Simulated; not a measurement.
**ZnSe: geometry relaxation (part 1 of 2)**

- system: ZnSe (P1, 8 atoms in the cell)
- method: DFT, PBEsol, plane waves, PAW, no spin polarisation

The structure was built on a prototype by a generator. Figures and captions count atoms from 1; the log counts them from 0 in places.

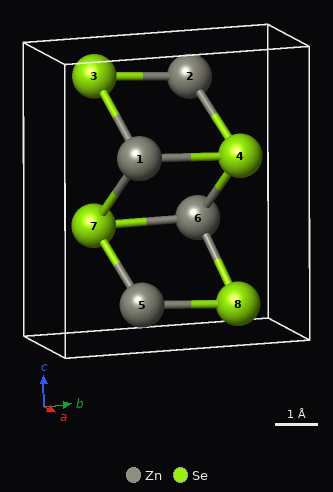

*The starting structure (ball-and-stick view of the cell of the calculation, set on other vectors, seen slightly off an axis; atoms are numbered from 1 in the order of the input). An atom can appear more than once, as a periodic image.*

The input:
```yaml
crystal:
  lattice:
    - [1.8453822651, -6.5613080258, -0.0507102437]
    - [1.7471466541, 6.5342290602, 0.038214305]
    - [-0.024955657, 0.0489536312, 7.0799633956]
  atoms:
    - { symbol: Zn, position: [0.3038336595, 0.6606091454, 0.3651691365] }
    - { symbol: Zn, position: [0.7124576897, 0.3437922097, 0.1324455762] }
    - { symbol: Se, position: [0.8710678985, 0.1397854585, 0.1220122453] }
    - { symbol: Se, position: [0.1339313914, 0.8739204179, 0.3666272764] }
    - { symbol: Zn, position: [0.3287846191, 0.6992350732, 0.8667443519] }
    - { symbol: Zn, position: [0.660513031, 0.3152451291, 0.610999929] }
    - { symbol: Se, position: [0.8747874407, 0.1401137695, 0.6308660101] }
    - { symbol: Se, position: [0.1545093338, 0.8880270165, 0.8714483508] }
kpoints:
  mp_grid: { grid: [6, 6, 4] }
hamiltonian:
  xc: pbesol
scf:
  occupations: { method: fermi_dirac, width: 0.05 }
relax:
  f_tol: 0.01
  cell: {}
  max_steps: 120
```

Launched with:
```bash
dft run input.yaml --threads 2 --pin off --max-ram 2211MiB --backend cpu --events-out ev --progress --plain --runs-dir out
```

What the program printed:
```
Engine: dft, x86_64-unknown-linux-gnu
Pseudopotentials: kind: paw
Pseudopotential: Zn, paw, valence charge 12, recommended cutoff 420 eV (normal), Zn.paw
Pseudopotential: Se, paw, valence charge 16, recommended cutoff 420 eV (normal), Se.paw
Functional definition: PBEsol
  exchange = pbesol_x
  correlation = pbesol_c
Crystal: 8 atoms, lattice volume = 166.523 Å³
Basis set: ecut = 420 eV, 3237 PW (Γ), exchange–correlation on 96×96×96 points (8 copies of the dense FFT grid, shifted against one another)
Bands: 68, of which v1, the nominal top of the filled ones, is band 56 counted from 1 (55 counted from 0)
Symmetry: 1 space group operations
Space group: P1 (ITA 1), of the structure as read, at distance tolerance 5.5e-5 Å
k-points: 76 of 144 (time reversal used)
Non-local potential: Zn, projectors of the file, l = 0: 2, l = 1: 2, l = 2: 3, l = 3: 1
Non-local potential: Se, projectors of the file, l = 0: 2, l = 1: 2, l = 2: 3, l = 3: 1
PAW form: soft (Blöchl's): semilocal exchange-correlation on the pseudo side does not see the compensation charge
PAW frozen core: Zn, regenerated for the run's functional, and the local potential with it (the file was generated under x = pbe(κ = 0.804, μ = 0.2195149727645171), c = pbe(β = 0.06672455060314922))
PAW frozen core: Se, regenerated for the run's functional, and the local potential with it (the file was generated under x = pbe(κ = 0.804, μ = 0.2195149727645171), c = pbe(β = 0.06672455060314922))
PAW one-centre angular grid: Zn, 590 points (default); XC on 64 Gauss nodes
PAW one-centre angular grid: Se, 590 points (default); XC on 64 Gauss nodes
Initial density: superposition of atomic densities (neutral atoms: chi_scale 0, normalization atom), corrected by the library's trained network
Initial wavefunctions: pseudopotential atomic-orbital guess
Functional: x = pbesol(κ = 0.804, μ = 0.12345679012345678), c = pbesol(β = 0.046)
SCF iter   1: F=—  HF=-34823.097449 eV  |F-HF|=—  |Δ(HF+E_count)|=         —  Δρ=3.07e-3  dr2=1.29e-2  ethr=1.77e-3  ⟨swp⟩=6.3  Hψ=20807  notcnv=0  defer=61
preconditioner: auto → LDOS  [metal: Δε(μ)=0.023 eV  Ē_g=11.049 eV  σ=0.050 eV  W_gap=0.11  n_scr=52 (ndim 8)  ℏωp=24.4 eV  f_vac=0.124  D(μ)=1.74/eV (n_scr^D=8)  β→1.0]
SCF iter   2: F=—  HF=-34823.105943 eV  |F-HF|=—  |Δ(HF+E_count)|=   8.49e-3  Δρ=4.39e-3  dr2=2.67e-2  ethr=1.15e-5  ⟨swp⟩=2.0  Hψ=10770  notcnv=0  defer=402
SCF iter   3: F=—  HF=-34823.093213 eV  |F-HF|=—  |Δ(HF+E_count)|=   1.27e-2  Δρ=8.65e-4  dr2=7.89e-4  ethr=1.15e-5  ⟨swp⟩=2.0  Hψ=8010  notcnv=0  defer=402
SCF iter   4: F=—  HF=-34823.092811 eV  |F-HF|=—  |Δ(HF+E_count)|=   4.03e-4  Δρ=1.58e-4  dr2=1.20e-4  ethr=7.04e-7  ⟨swp⟩=2.0  Hψ=7296  notcnv=0  defer=402
SCF iter   5: F=—  HF=-34823.092776 eV  |F-HF|=—  |Δ(HF+E_count)|=   3.43e-5  Δρ=3.79e-5  dr2=6.43e-6  ethr=1.07e-7  ⟨swp⟩=2.4  Hψ=8104  notcnv=0  defer=402
SCF iter   6: F=—  HF=-34823.092774 eV  |F-HF|=—  |Δ(HF+E_count)|=   2.94e-6  Δρ=1.11e-5  dr2=1.50e-7  ethr=5.74e-9  ⟨swp⟩=2.0  Hψ=7303  notcnv=0  defer=402
SCF iter   7: F=-34823.092774 eV  HF=-34823.092774 eV  |F-HF|=6.20e-9  |Δ(HF+E_count)|=   1.14e-7  Δρ=3.73e-6  dr2=2.05e-8  ethr=8.93e-11  ⟨swp⟩=4.5  Hψ=18623  notcnv=0
SCF 1 converged in 7 iterations: F = -34823.092774 eV  dr2 = 2.05e-8
  greatest PAW one-centre occupation: 1.000 electrons in one spin orbital (limit 2), on the Se atom at site 3 (counted from 0), in its partial waves of l = 2
relax step   1: F+E_penalty+E_count = -34823.09277361 eV  Δ(F+E_penalty+E_count) = +0.000e0 eV  max|allowed force component| = 7.115e-1 eV/Å  Δτ_max = 0.0000 Å  P = +2.852 GPa  Ω = 166.523 Å³  (7 SCF iters, dr2 threshold 1.00e-7 eV, accepted)
Crystal: 8 atoms, lattice volume = 171.431 Å³
Basis set: ecut = 420 eV, 3331 PW (Γ), exchange–correlation on 96×96×96 points (8 copies of the dense FFT grid, shifted against one another)
Initial density: handed on by an earlier stage of this run
Initial wavefunctions: those handed on with the density
iter 1 solved again at ethr=6.24e-5 eV; its pass at ethr=3.10e-3 eV (dr2=6.99e-2 eV) is discarded
SCF iter   1: F=—  HF=-34823.276728 eV  |F-HF|=—  |Δ(HF+E_count)|=         —  Δρ=7.55e-3  dr2=7.07e-2  ethr=6.24e-5  ⟨swp⟩=2.2  Hψ=22952  notcnv=0
preconditioner: auto → LDOS  [metal: Δε(μ)=0.015 eV  Ē_g=10.913 eV  σ=0.050 eV  W_gap=0.07  n_scr=52 (ndim 8)  ℏωp=24.1 eV  f_vac=0.125  D(μ)=1.44/eV (n_scr^D=4)  β→1.0]
SCF iter   2: F=—  HF=-34823.285563 eV  |F-HF|=—  |Δ(HF+E_count)|=   8.84e-3  Δρ=4.81e-3  dr2=1.26e-1  ethr=6.24e-5  ⟨swp⟩=3.5  Hψ=10857  notcnv=0
SCF iter   3: F=—  HF=-34823.251713 eV  |F-HF|=—  |Δ(HF+E_count)|=   3.39e-2  Δρ=6.77e-4  dr2=1.93e-3  ethr=6.24e-5  ⟨swp⟩=3.0  Hψ=8848  notcnv=0  defer=25
SCF iter   4: F=—  HF=-34823.251332 eV  |F-HF|=—  |Δ(HF+E_count)|=   3.81e-4  Δρ=2.80e-4  dr2=2.50e-4  ethr=1.72e-6  ⟨swp⟩=2.0  Hψ=7932  notcnv=0  defer=25
SCF iter   5: F=—  HF=-34823.251309 eV  |F-HF|=—  |Δ(HF+E_count)|=   2.31e-5  Δρ=9.55e-5  dr2=1.68e-5  ethr=2.24e-7  ⟨swp⟩=2.2  Hψ=7718  notcnv=0  defer=25
SCF iter   6: F=—  HF=-34823.251308 eV  |F-HF|=—  |Δ(HF+E_count)|=   3.58e-7  Δρ=3.92e-5  dr2=2.00e-6  ethr=1.50e-8  ⟨swp⟩=2.0  Hψ=8843  notcnv=0  defer=25
SCF iter   7: F=-34823.251308 eV  HF=-34823.251308 eV  |F-HF|=1.79e-7  |Δ(HF+E_count)|=   6.61e-8  Δρ=1.36e-5  dr2=2.10e-7  ethr=7.14e-10  ⟨swp⟩=5.0  Hψ=19212  notcnv=0
SCF 2 converged in 7 iterations: F = -34823.251308 eV  dr2 = 2.10e-7
relax step   2: F+E_penalty+E_count = -34823.25130791 eV  Δ(F+E_penalty+E_count) = -1.585e-1 eV  max|allowed force component| = 3.225e-1 eV/Å  Δτ_max = 0.0812 Å  P = +0.197 GPa  Ω = 171.431 Å³  energy of the carried Pulay correction = -1.881e-3 eV  (7 SCF iters, dr2 threshold 8.00e-7 eV, accepted)
[... from here on the SCF iterations and repeated set-up lines of each step are left out, up to the last step ...]
SCF 3 converged in 9 iterations: F = -34823.468562 eV  dr2 = 1.32e-7
relax step   3: F+E_penalty+E_count = -34823.46856215 eV  Δ(F+E_penalty+E_count) = -2.173e-1 eV  max|allowed force component| = 4.624e-1 eV/Å  Δτ_max = 0.2000 Å  P = -0.813 GPa  Ω = 174.582 Å³  energy of the carried Pulay correction = -3.060e-3 eV  (9 SCF iters, dr2 threshold 8.00e-7 eV, accepted)
SCF 4 converged in 8 iterations: F = -34823.529925 eV  dr2 = 4.32e-7
relax step   4: F+E_penalty+E_count = -34823.52992508 eV  Δ(F+E_penalty+E_count) = -6.136e-2 eV  max|allowed force component| = 1.207e0 eV/Å  Δτ_max = 0.1954 Å  P = +0.877 GPa  Ω = 174.928 Å³  energy of the carried Pulay correction = -3.189e-3 eV  (8 SCF iters, dr2 threshold 8.00e-7 eV, accepted)
SCF 5 converged in 9 iterations: F = -34823.834880 eV  dr2 = 1.51e-7
relax step   5: F+E_penalty+E_count = -34823.83487972 eV  Δ(F+E_penalty+E_count) = -3.050e-1 eV  max|allowed force component| = 2.986e-1 eV/Å  Δτ_max = 0.2000 Å  P = +0.064 GPa  Ω = 178.533 Å³  energy of the carried Pulay correction = -4.508e-3 eV  (9 SCF iters, dr2 threshold 8.00e-7 eV, accepted)
SCF 6 converged in 7 iterations: F = -34823.868348 eV  dr2 = 2.81e-7
relax step   6: F+E_penalty+E_count = -34823.86834829 eV  Δ(F+E_penalty+E_count) = -3.347e-2 eV  max|allowed force component| = 2.292e-1 eV/Å  Δτ_max = 0.0846 Å  P = +0.090 GPa  Ω = 180.109 Å³  energy of the carried Pulay correction = -5.077e-3 eV  (7 SCF iters, dr2 threshold 8.00e-7 eV, accepted)
SCF 7 converged in 7 iterations: F = -34823.898857 eV  dr2 = 3.06e-7
relax step   7: F+E_penalty+E_count = -34823.89885747 eV  Δ(F+E_penalty+E_count) = -3.051e-2 eV  max|allowed force component| = 1.488e-1 eV/Å  Δτ_max = 0.0838 Å  P = +0.144 GPa  Ω = 182.849 Å³  energy of the carried Pulay correction = -6.053e-3 eV  (7 SCF iters, dr2 threshold 8.00e-7 eV, accepted)
SCF 8 converged in 7 iterations: F = -34823.990370 eV  dr2 = 5.11e-7
relax step   8: F+E_penalty+E_count = -34823.99036951 eV  Δ(F+E_penalty+E_count) = -9.151e-2 eV  max|allowed force component| = 2.804e-1 eV/Å  Δτ_max = 0.1347 Å  P = -0.012 GPa  Ω = 184.803 Å³  energy of the carried Pulay correction = -6.740e-3 eV  (7 SCF iters, dr2 threshold 8.00e-7 eV, accepted)
SCF 9 converged in 7 iterations: F = -34824.106725 eV  dr2 = 5.10e-7
relax step   9: F+E_penalty+E_count = -34824.10672545 eV  Δ(F+E_penalty+E_count) = -1.164e-1 eV  max|allowed force component| = 3.476e-1 eV/Å  Δτ_max = 0.1352 Å  P = -0.364 GPa  Ω = 187.253 Å³  energy of the carried Pulay correction = -7.591e-3 eV  (7 SCF iters, dr2 threshold 8.00e-7 eV, accepted)
SCF 10 converged in 8 iterations: F = -34824.381693 eV  dr2 = 4.85e-7
relax step  10: F+E_penalty+E_count = -34824.38169350 eV  Δ(F+E_penalty+E_count) = -2.750e-1 eV  max|allowed force component| = 3.910e-1 eV/Å  Δτ_max = 0.2000 Å  P = -0.431 GPa  Ω = 186.418 Å³  energy of the carried Pulay correction = -7.303e-3 eV  (8 SCF iters, dr2 threshold 8.00e-7 eV, accepted)
SCF 11 converged in 8 iterations: F = -34824.605836 eV  dr2 = 5.40e-7
relax step  11: F+E_penalty+E_count = -34824.60583620 eV  Δ(F+E_penalty+E_count) = -2.241e-1 eV  max|allowed force component| = 4.652e-1 eV/Å  Δτ_max = 0.1980 Å  P = +0.238 GPa  Ω = 183.424 Å³  energy of the carried Pulay correction = -6.256e-3 eV  (8 SCF iters, dr2 threshold 8.00e-7 eV, accepted)
SCF 12 converged in 8 iterations: F = -34824.815886 eV  dr2 = 2.68e-7
relax step  12: F+E_penalty+E_count = -34824.81588577 eV  Δ(F+E_penalty+E_count) = -2.100e-1 eV  max|allowed force component| = 1.412e-1 eV/Å  Δτ_max = 0.2000 Å  P = +0.015 GPa  Ω = 184.701 Å³  energy of the carried Pulay correction = -6.705e-3 eV  (8 SCF iters, dr2 threshold 8.00e-7 eV, accepted)
SCF 13 converged in 9 iterations: F = -34824.876359 eV  dr2 = 7.02e-8
relax step  13: F+E_penalty+E_count = -34824.87635865 eV  Δ(F+E_penalty+E_count) = -6.047e-2 eV  max|allowed force component| = 3.588e-2 eV/Å  Δτ_max = 0.2000 Å  P = +0.051 GPa  Ω = 183.439 Å³  energy of the carried Pulay correction = -6.262e-3 eV  (9 SCF iters, dr2 threshold 8.00e-7 eV, accepted)
SCF 14 converged in 6 iterations: F = -34824.878592 eV  dr2 = 1.07e-7
relax step  14: F+E_penalty+E_count = -34824.87859174 eV  Δ(F+E_penalty+E_count) = -2.233e-3 eV  max|allowed force component| = 3.588e-2 eV/Å  Δτ_max = 0.0186 Å  P = +0.022 GPa  Ω = 182.432 Å³  energy of the carried Pulay correction = -5.906e-3 eV  (6 SCF iters, dr2 threshold 3.73e-7 eV, accepted)
SCF 15 converged in 7 iterations: F = -34824.881689 eV  dr2 = 1.69e-7
relax step  15: F+E_penalty+E_count = -34824.88168905 eV  Δ(F+E_penalty+E_count) = -3.097e-3 eV  max|allowed force component| = 4.335e-2 eV/Å  Δτ_max = 0.0708 Å  P = +0.148 GPa  Ω = 180.126 Å³  energy of the carried Pulay correction = -5.083e-3 eV  (7 SCF iters, dr2 threshold 2.17e-7 eV, accepted)
SCF 16 converged in 6 iterations: F = -34824.882153 eV  dr2 = 7.77e-8
relax step  16: F+E_penalty+E_count = -34824.88215282 eV  Δ(F+E_penalty+E_count) = -4.638e-4 eV  max|allowed force component| = 3.087e-2 eV/Å  Δτ_max = 0.0197 Å  P = -0.130 GPa  Ω = 181.606 Å³  energy of the carried Pulay correction = -5.612e-3 eV  (6 SCF iters, dr2 threshold 3.68e-7 eV, accepted)
SCF 17 converged in 7 iterations: F = -34824.882771 eV  dr2 = 1.36e-8
relax step  17: F+E_penalty+E_count = -34824.88277068 eV  Δ(F+E_penalty+E_count) = -6.179e-4 eV  max|allowed force component| = 2.047e-3 eV/Å  Δτ_max = 0.0144 Å  P = -0.001 GPa  Ω = 181.576 Å³  energy of the carried Pulay correction = -5.602e-3 eV  (7 SCF iters, dr2 threshold 6.93e-8 eV, accepted)
SCF 18 converged in 9 iterations: F = -34824.882846 eV  dr2 = 1.37e-11
relax step  18: F+E_penalty+E_count = -34824.88284636 eV  Δ(F+E_penalty+E_count) = -7.568e-5 eV  max|allowed force component| = 2.899e-3 eV/Å  Δτ_max = 0.0079 Å  P = -0.001 GPa  Ω = 181.416 Å³  energy of the carried Pulay correction = -5.545e-3 eV  (9 SCF iters, accepted)
SCF 19 converged in 10 iterations: F = -34824.896554 eV  dr2 = 8.91e-12
relax step  19: F+E_penalty+E_count = -34824.89655388 eV  Δ(F+E_penalty+E_count) = -1.371e-2 eV  max|allowed force component| = 4.223e-3 eV/Å  Δτ_max = 0.0000 Å  P = +0.090 GPa  Ω = 181.416 Å³  stress off target by 1.98e-1 GPa  SCF on the basis re-selected at this cell (its energy is not comparable with the rows above)  (10 SCF iters)
SCF 20 converged in 8 iterations: F = -34824.895397 eV  dr2 = 8.26e-9
relax step  20: F+E_penalty+E_count = -34824.89539677 eV  Δ(F+E_penalty+E_count) = +1.157e-3 eV  max|allowed force component| = 1.122e-2 eV/Å  Δτ_max = 0.0175 Å  P = -0.085 GPa  Ω = 182.907 Å³  energy of the carried Pulay correction = -5.196e-4 eV  (8 SCF iters, dr2 threshold 9.76e-8 eV, rejected (line search))
SCF 21 converged in 10 iterations: F = -34824.897030 eV  dr2 = 3.18e-11
relax step  21: F+E_penalty+E_count = -34824.89703020 eV  Δ(F+E_penalty+E_count) = -4.763e-4 eV  max|allowed force component| = 2.480e-3 eV/Å  Δτ_max = 0.0087 Å  P = +0.017 GPa  Ω = 182.100 Å³  energy of the carried Pulay correction = -2.369e-4 eV  (10 SCF iters, accepted)
SCF 22 converged in 9 iterations: F = -34824.897071 eV  dr2 = 1.91e-11
relax step  22: F+E_penalty+E_count = -34824.89707112 eV  Δ(F+E_penalty+E_count) = -4.092e-5 eV  max|allowed force component| = 3.157e-3 eV/Å  Δτ_max = 0.0088 Å  P = +0.001 GPa  Ω = 182.315 Å³  energy of the carried Pulay correction = -3.115e-4 eV  (9 SCF iters, accepted)
iter 1 solved again at ethr=3.35e-7 eV; its pass at ethr=3.10e-3 eV (dr2=3.75e-4 eV) is discarded
SCF iter   1: F=—  HF=-34824.895759 eV  |F-HF|=—  |Δ(HF+E_count)|=         —  Δρ=2.62e-4  dr2=2.81e-6  ethr=3.35e-7  ⟨swp⟩=2.9  Hψ=32944  notcnv=0
preconditioner: auto → Resta (q_TF=auto, 2.515 Å⁻¹)  ε∞=5.5  [insulator: Δε(μ)=1.514 eV  Ē_g=11.014 eV  σ=0.050 eV  W_gap=1.00  n_scr=50 (ndim 8)  ℏωp=23.3 eV  f_vac=0.130  D(μ)=0.00/eV (n_scr^D=0)  ε∞_Penn≈5.5]
SCF iter   2: F=—  HF=-34824.896985 eV  |F-HF|=—  |Δ(HF+E_count)|=   1.23e-3  Δρ=1.33e-4  dr2=7.24e-7  ethr=2.51e-9  ⟨swp⟩=2.0  Hψ=9327  notcnv=0
SCF iter   3: F=—  HF=-34824.897377 eV  |F-HF|=—  |Δ(HF+E_count)|=   3.92e-4  Δρ=1.10e-5  dr2=5.86e-8  ethr=6.46e-10  ⟨swp⟩=2.0  Hψ=7904  notcnv=0
SCF iter   4: F=—  HF=-34824.897378 eV  |F-HF|=—  |Δ(HF+E_count)|=   1.44e-6  Δρ=2.91e-6  dr2=4.12e-9  ethr=5.23e-11  ⟨swp⟩=2.0  Hψ=9007  notcnv=0
SCF iter   5: F=—  HF=-34824.897378 eV  |F-HF|=—  |Δ(HF+E_count)|=   1.11e-7  Δρ=7.59e-7  dr2=8.80e-10  ethr=3.68e-12  ⟨swp⟩=2.0  Hψ=9231  notcnv=0
SCF iter   6: F=—  HF=-34824.897378 eV  |F-HF|=—  |Δ(HF+E_count)|=   6.81e-9  Δρ=3.48e-7  dr2=3.35e-10  ethr=1.00e-12  ⟨swp⟩=2.1  Hψ=5947  notcnv=0
SCF iter   7: F=-34824.897378 eV  HF=-34824.897378 eV  |F-HF|=2.18e-11  |Δ(HF+E_count)|=  9.24e-10  Δρ=7.38e-8  dr2=9.94e-12  ethr=1.00e-12  ⟨swp⟩=3.1  Hψ=19419  notcnv=0
SCF 23 converged in 7 iterations: F = -34824.897378 eV  dr2 = 9.94e-12
relax step  23: F+E_penalty+E_count = -34824.89737846 eV  Δ(F+E_penalty+E_count) = -3.073e-4 eV  max|allowed force component| = 3.153e-3 eV/Å  Δτ_max = 0.0000 Å  P = +0.000 GPa  Ω = 182.315 Å³  stress off target by 1.81e-2 GPa  SCF on the basis re-selected at this cell (its energy is not comparable with the rows above)  (7 SCF iters)
```

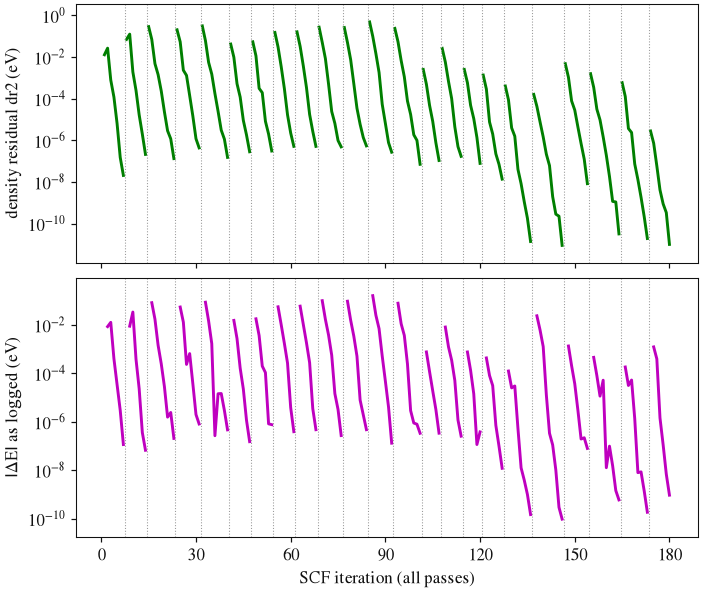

*Convergence of the self-consistent field: density residual dr2 and size of the energy change against the SCF iteration. The dotted lines part the SCF passes of the relaxation: geometry steps, rejected trials and re-solves on a re-selected basis.*

The 23 passes take 6 to 10 iterations each, 180 in all.

Timing: the PBEsol relaxation behind this (8 atoms in its input) needed 13 min (wall time) on 2 threads of AMD EPYC 7R43 (Zen 3), with a peak memory of 0.98 GiB. The host was shared with other jobs. The program was a development build.
